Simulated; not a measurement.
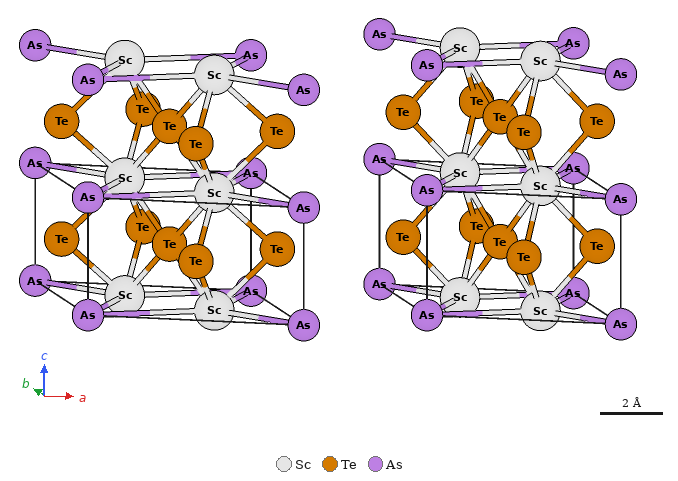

Two geometries of a crystal of Sc2Te3As (built on the ZrCo3B2 type) (coarse preliminary run), drawn at one scale. One is the start of a relaxation, the other its converged end. Style: ball-and-stick. Shown: the cell of the calculation, repeated 1 × 1 × 2 with one cell outlined, slightly off an axis.

All numbers below come from an electronic-structure code, DFT PBE, scalar-relativistic, plane waves, PAW. Set-up: plane-wave cutoff 420 eV; k-point mesh 3 × 3 × 4; occupations gaussian; smearing width 0.1 eV; no spin polarisation; cell and atoms relaxed; force threshold 0.04 eV/Å; at most 70 steps.

Which of the two is the end point?

The left one is the relaxed one. Case: ZrCo3B2 type (P6/mmm, No. 191). The atoms keep their places relative to the cell (all moves are under 0.005 Å). The volume changes by +16.7 %, with a = b 6.596 → 7.340 Å (+11.3 %), c 4.128 → 3.889 Å (−5.8 %). Near-neighbour distances that change, for instance: As–Sc 3.808 → 4.238 Å, Te–Te 3.298 → 3.670 Å, Sc–Te 2.808 → 2.876 Å. Bond angles that change, for instance: Sc–Te–Sc 85.4° → 94.9°, Sc–Te–Sc 94.6° → 85.1°, Te–Sc–Te 94.6° → 85.1°. The space group stays P6/mmm (No. 191). The energy falls by 112 meV per atom in 4 accepted moves (5 points after the start). All forces vanish by symmetry, so only the cell relaxes. Pressure: 6.05 GPa at the start and 0.04 GPa at the end. The SCF was repeated once at an unchanged geometry on a basis and grid sized afresh for the cell, which shifted the energy by 1.5 meV per atom at most.

Limits of the set-up: the k-point mesh is coarse for a cell with partly filled bands.

Run time: the PBE cell relaxation behind this (6 atoms in its input) took 43 s on one thread of Arm Neoverse V1, with a peak memory of 0.46 GiB. Launch command: `dft run input.yaml --threads 1 --pin off --max-ram 2560MiB --backend cpu --events-out ev --progress --plain --runs-dir out`. The host was shared, so the time is rough. The program was a development build.
